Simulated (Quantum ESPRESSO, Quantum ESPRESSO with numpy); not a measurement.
# InGaP2 (invented, CuAu-ordered zincblende type): Seebeck coefficient, 600 K against p-type doping, fitted and tested on a withheld row

System: InGaP2 (invented, CuAu-ordered zincblende type), 1 Ga, 1 In and 2 P in the cell, space group P-4m2. Cell as run: a = 4.032, b = 4.032, c = 5.742 Å, angles 90.0, 90.0, 90.0°, 4 atoms. From the study “InGaP2 (invented, CuAu-ordered zincblende type): band edges, effective masses and transport”.

Method: DFT PBE, scalar-relativistic, plane waves, GBRV ultrasoft pseudopotentials (Quantum ESPRESSO 7.5). Settings shared by all rows: cutoff 45 Ry. Semilocal functionals usually give gaps that are too small, and light masses that are too light along with them. Spin–orbit coupling is left out, which can shift and split bands of the heavier elements. The structure was built on a prototype and is not known to exist; its stability against other structures was not tested.

Mean of the diagonal.

Results; the value marked ? is withheld:

```
p-type doping (cm⁻³)  Seebeck coefficient, 600 K (μV/K)
            1.000e17                              781.3
            1.000e18                              609.6
            3.000e18                                  ?
            1.000e19                              413.1
            3.000e19                              322.0
            1.000e20                              229.7
            3.000e20                              158.3
            1.000e21                               91.8
```

**Question.** Fit the rows given and predict the Seebeck coefficient, 600 K at p-type doping = 3.000e18 cm⁻³.

**Law.** For a non-degenerate semiconductor the Seebeck coefficient moves by (k/e) ln 10 = 198 μV/K for each decade of carriers, a straight line in log10 n. Only rows with |S| over 200 μV/K (a picked bound, near the onset of degeneracy) and past any maximum of |S| are used. In symbols, S = c0 + c1 log10 n, with Seebeck coefficient, 600 K in μV/K.

**Fit.** Least squares on 5 rows: the means are 18.6954 for log10 n and 471.14 for the value; the sums about the means are Sxx = 5.76362 and Sxy = -1071.36. So c1 = Sxy/Sxx = -185.883 and c0 = 471.14 − c1 × 18.6954 = 3946.3.

```
p-type doping (cm⁻³)  log10 n  computed     fit  computed − fit
            1.000e17       17     781.3  786.29           -4.99
            1.000e18       18     609.6  600.41            9.19
            1.000e19       19     413.1  414.52           -1.42
            3.000e19   19.477     322.0  325.86           -3.86
            1.000e20       20     229.7  228.64            1.06
```

The slope is -186 μV/K a decade, 94 % of the non-degenerate 198.

**Prediction.** At p-type doping = 3.000e18 cm⁻³, log10 n = 18.477, so the law predicts 511.74 μV/K. The computed value is 515.5 μV/K, 3.76 above the prediction (0.7 % of it). The row lies between fitted rows, so this is an interpolation. The miss is smaller than the rms residual of the fit, 5.05.

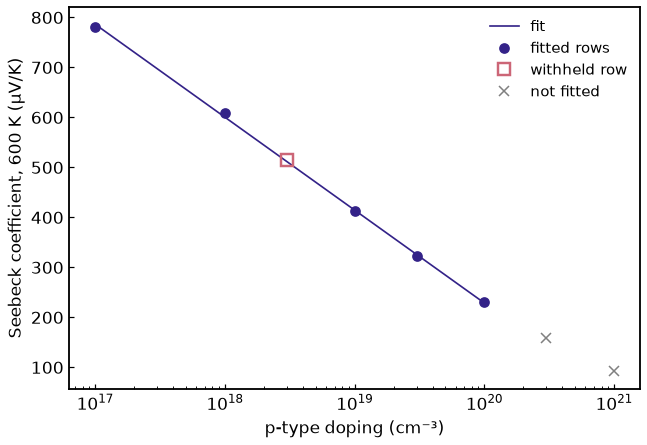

The rows, the fitted law and the withheld row.

Wall times in the study that this comes from, which may hold more runs than are used here (Quantum ESPRESSO's pw.x, PBE, InGaP2, 4 atoms, cutoff 45 Ry), all on 4 MPI ranks of Arm Neoverse V1, shared host:

| run | k-mesh | dense mesh | runs | wall time |
| --- | --- | --- | --- | --- |
| SCF | 4×4×4 | – | 1 | 16 s |
| cell relaxation | 6×6×4 | – | 1 | 2.8 min |
| SCF | 6×6×4 | – | 1 | 33 s |
| states at fixed density | 14×14×10 | 14×14×10 | 1 | 99 s |
| bands at fixed density | – | – | 4 | 9 to 92 s each |

Each time is that of one step. Some steps read the files of earlier runs, which need not all be listed here.

[Launcher and loader lines and one remark on files are left out of these logs.]

[Logs are printed without paths, hosts, clocks, repeated set-up lines and the standing remarks that a program may print on its own settings, such as how far it seeks lower states.]

[Hosts, paths, dates, database ids (printed as entryN), source tags and the programs' standing remarks are cut or masked in the printed files.]
